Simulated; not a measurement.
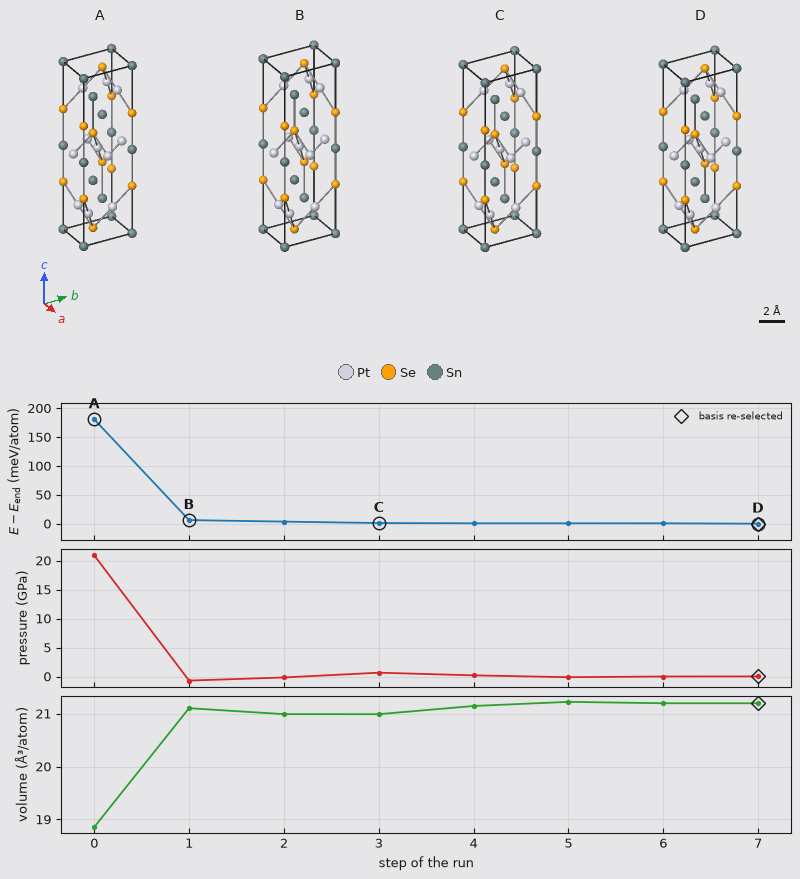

Frames of a relaxation of a crystal of Sn₂Pt₃Se₂ (a generated structure, set up in R-3m), marked on the history of the run. The picture is a ball-and-stick view of the conventional cell (3 times the calculation's cell), seen slightly off an axis. Lengths and directions refer to the drawn axes.

The start is a swapped structure.

Theory: DFT, PAW plane waves, r2SCAN. Set-up: plane-wave cutoff 500 eV; k-point mesh 6 × 6 × 6; occupations fermi dirac; smearing width 0.1 eV; no spin polarisation; cell and atoms relaxed; at most 80 steps.

Q: Describe the path.

A: Over 6 accepted moves (7 points after the start) the energy falls by 181 meV per atom. Largest force component: 4.2 eV/Å at the start, 0.00026 eV/Å at the end. Pressure: 20.89 GPa at the start and 0.01 GPa at the end. The SCF was repeated once at an unchanged geometry on a basis and grid sized afresh for the cell, which shifted the energy by 0.7 meV per atom at most. The largest moves relative to the cell, 0.071 Å, are those of Se atoms. Pt and Sn stay in place. The drawn cell changes as follows: a = b 5.714 → 6.105 Å (+6.8 %), c 14.002 → 13.789 Å (−1.5 %); the volume changes by +12.4 %. Among the contacts that change: Se–Sn 3.038 → 2.921 Å, Pt–Se 2.318 → 2.432 Å. The space group stays R-3m (No. 166). Energy changes below include the shifts from bases selected anew. From step 0 to 1: Se atoms move most (0.09 Å), volume +11.9 %, energy −175 meV per atom. From step 1 to 3: volume −0.5 %, energy −5.1 meV per atom. From step 3 to 7: volume +1.0 %, energy −1.1 meV per atom.

```json
{"step": "0", "E − E(0), meV/atom": "0.00", "largest force component, eV/Å": "4.1928", "pressure, GPa": "20.89", "volume, Å³/atom": "18.856", "note": ""}
{"step": "1", "E − E(0), meV/atom": "-174.50", "largest force component, eV/Å": "0.0926", "pressure, GPa": "-0.71", "volume, Å³/atom": "21.104", "note": ""}
{"step": "2", "E − E(0), meV/atom": "-177.13", "largest force component, eV/Å": "0.1084", "pressure, GPa": "-0.17", "volume, Å³/atom": "20.991", "note": ""}
{"step": "3", "E − E(0), meV/atom": "-179.61", "largest force component, eV/Å": "0.0445", "pressure, GPa": "0.66", "volume, Å³/atom": "20.990", "note": ""}
{"step": "4", "E − E(0), meV/atom": "-180.03", "largest force component, eV/Å": "0.0283", "pressure, GPa": "0.20", "volume, Å³/atom": "21.145", "note": ""}
{"step": "5", "E − E(0), meV/atom": "-180.04", "largest force component, eV/Å": "0.0266", "pressure, GPa": "-0.12", "volume, Å³/atom": "21.223", "note": ""}
{"step": "6", "E − E(0), meV/atom": "-180.06", "largest force component, eV/Å": "0.0001", "pressure, GPa": "0.00", "volume, Å³/atom": "21.197", "note": ""}
{"step": "7", "E − E(0), meV/atom": "-180.72", "largest force component, eV/Å": "0.0003", "pressure, GPa": "0.01", "volume, Å³/atom": "21.197", "note": "same geometry, new basis"}
```

The run behind this (7 atoms in its input) took 3.9 min of wall time on 2 threads of Arm Neoverse V1, with a peak memory of 1.1 GiB. Command: `dft run input.yaml --threads 2 --pin off --max-ram 2560MiB --backend cpu --events-out ev --progress --plain --runs-dir out`. The host was shared with other jobs. The program was a development build.
